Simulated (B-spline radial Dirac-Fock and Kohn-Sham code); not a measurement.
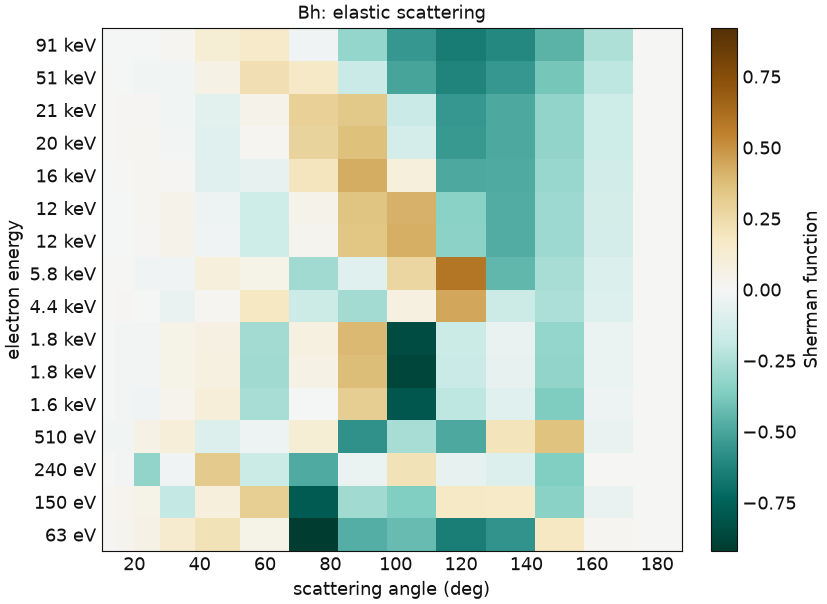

**Figure.** A map of the Sherman function for elastic electron scattering over angle and energy (one row an energy, not to scale). Species: neutral Bh. Computed with a B-spline radial code: Dirac partial waves in the static Dirac–Fock field with Furness–McCarthy exchange, no polarisation or absorption.

What can be read from it?

The largest polarisation on this grid is S = −0.92 at 62.9 eV and 75°. At the highest energy, 91.4 keV, the extreme is −0.65 near 120°. The model is rough under about 200 eV.
